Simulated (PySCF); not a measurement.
## C3H8FNSi: excited-state calculation

System: C3H8FNSi.
Method: TDDFT HCTH407/Sadlej pVTZ, vertical, IEF-PCM methanol (non-equilibrium linear response), core orbitals frozen in the response (PySCF 2.14.0).

The geometry comes from this level: GFN2-xTB. It belongs to a series of runs on one base structure; here: solvent methanol; HCTH407/Sadlej pVTZ; 1 states.

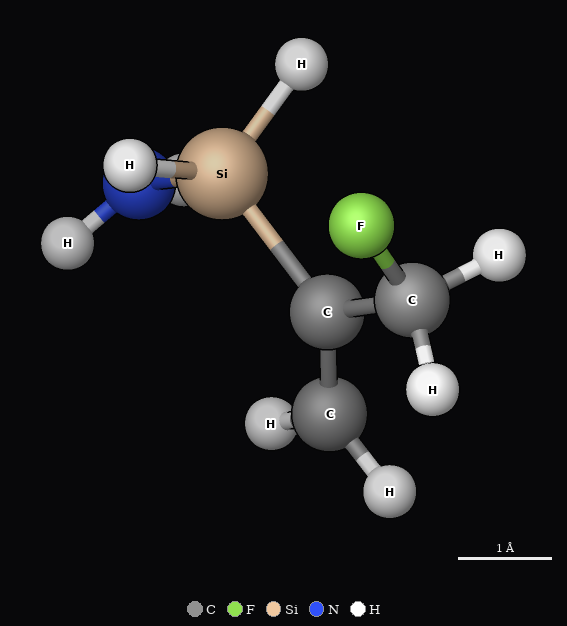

The input geometry (ball-and-stick view, seen at a tilt).

Results in brief

```tsv
quantity	value
outcome	converged
total energy	−563.287413 hartree
HOMO	−6.05 eV
LUMO	−1.45 eV
dipole moment	3.44 D
mean polarisability	102.90 a.u.
lowest excitation	4.66 eV
hardware	1 CPU thread, shared host
wall time	20 s
peak memory	0.8 GiB
```

Settings chosen away from the usual ones: solvent methanol; HCTH407/Sadlej pVTZ; 1 states.

Input
```
{"job": {"kind": "uv", "xc": "HCTH407", "basis": "Sadlej pVTZ", "solvent": "methanol", "nstates": 1, "ntriplets": 0, "tda": false}, "charge": 0, "multiplicity": 1}
C     -0.644360     1.517480    -0.098070
C     -0.591703     0.193119    -0.091675
C     -1.827813    -0.603877    -0.380423
F     -1.798864    -1.821885     0.262135
Si     0.992068    -0.810483     0.242141
N      2.425138     0.135232     0.379617
H     -1.555868     2.067425    -0.285263
H      0.235849     2.113390     0.075919
H     -1.896010    -0.829294    -1.452626
H     -2.743132    -0.097096    -0.054458
H      1.210776    -1.684182    -0.911918
H      0.850275    -1.498124     1.521551
H      2.563256     0.700480     1.200865
H      2.779710     0.617341    -0.429962
```

The first line tells a small driver script what to run in PySCF; the rest is the geometry in Å.

Command:
```bash
OMP_NUM_THREADS=1 python <driver script> task.json out
```

What the program printed
```
coarse grid: 11992 points
cycle   1  E = -563.1545348061  dE =  4.412e-01  |g| = 7.501e-01  |ddm| = 2.810e+01
cycle   2  E = -562.8781477674  dE =  2.764e-01  |g| = 1.356e+00  |ddm| = 6.963e+00
cycle   3  E = -563.2735883553  dE = -3.954e-01  |g| = 1.320e-01  |ddm| = 4.724e+00
cycle   4  E = -563.2769263585  dE = -3.338e-03  |g| = 6.951e-02  |ddm| = 1.022e+00
cycle   5  E = -563.2781368828  dE = -1.211e-03  |g| = 2.109e-02  |ddm| = 3.643e-01
cycle   6  E = -563.2782314310  dE = -9.455e-05  |g| = 9.378e-03  |ddm| = 9.734e-02
cycle   7  E = -563.2782559898  dE = -2.456e-05  |g| = 1.234e-03  |ddm| = 3.911e-02
cycle   8  E = -563.2782563339  dE = -3.441e-07  |g| = 4.562e-04  |ddm| = 9.256e-03
final grid: 111128 points
cycle   9  E = -563.2873940063  dE = -9.298e-05  |g| = 1.065e-02  |ddm| = 6.821e-01
cycle  10  E = -563.2873541011  dE =  3.991e-05  |g| = 1.855e-02  |ddm| = 5.053e-02
cycle  11  E = -563.2874123225  dE = -5.822e-05  |g| = 1.416e-03  |ddm| = 2.666e-02
cycle  12  E = -563.2874126940  dE = -3.716e-07  |g| = 6.305e-04  |ddm| = 6.882e-03
cycle  13  E = -563.2874127773  dE = -8.330e-08  |g| = 2.894e-04  |ddm| = 2.718e-03
cycle  14  E = -563.2874127991  dE = -2.178e-08  |g| = 4.513e-05  |ddm| = 1.037e-03
cycle  15  E = -563.2874127996  dE = -5.234e-10  |g| = 2.697e-06  |ddm| = 1.707e-04
```

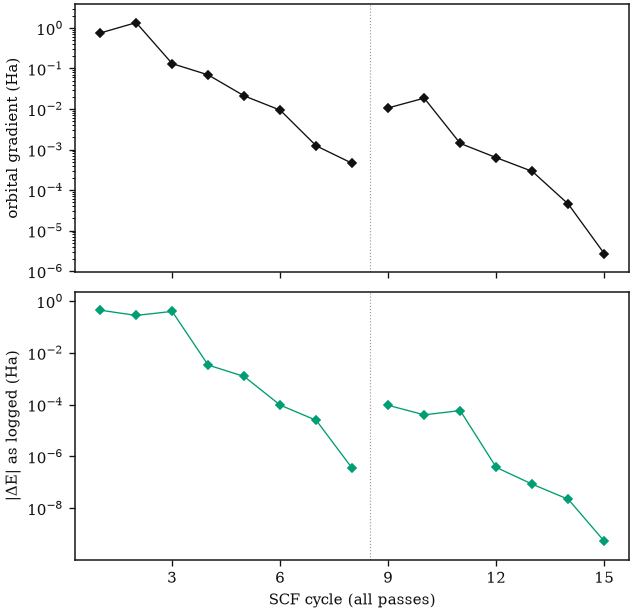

Convergence of the self-consistent field: orbital gradient and size of the energy change against the SCF cycle. The dotted line marks the change from a coarse to the final integration grid. The first 8 cycles use a coarse grid, the final grid takes over at cycle 9, and the field converges after 15 cycles in all.

```
converged SCF energy = -563.2874127996

Static polarisability (au): isotropic 102.904, principal 83.550 107.050 118.111

Singlet excitations
state   eV       nm        f      main configurations
  1   4.6551    266.3   0.00244   H->L 0.99
```

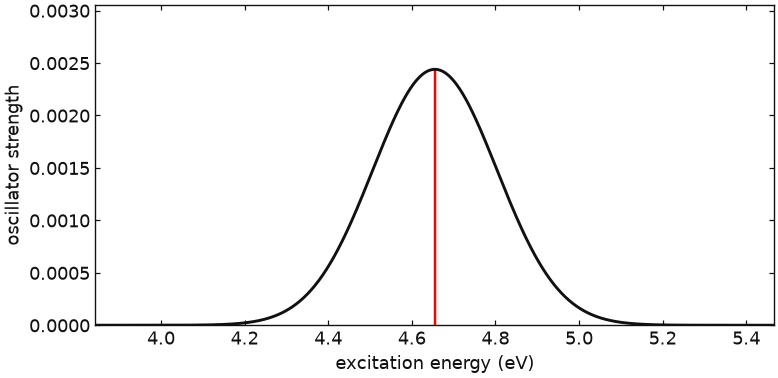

Computed excitations as sticks (degenerate states added up, dark ones marked on the axis), with a Gaussian envelope of 0.35 eV full width at half maximum, scaled to the tallest. Of the 1 states the lowest lies at 4.66 eV (f = 0.002); the strongest line is at 4.66 eV, or 266 nm (f = 0.002).

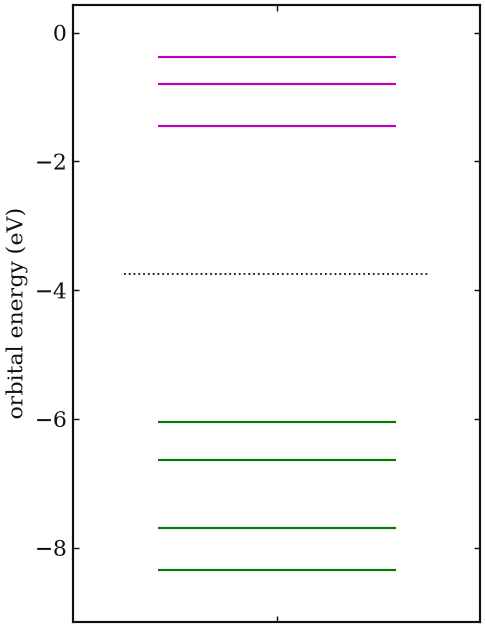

Orbital energies near the frontier; the dotted line parts filled from empty levels, and levels within 0.02 eV of each other stand side by side. Highest filled −6.05 eV, lowest empty −1.45 eV, 4.60 eV apart.

Hardware: one thread of Intel Xeon Platinum 8375C. The machine was shared with other jobs.
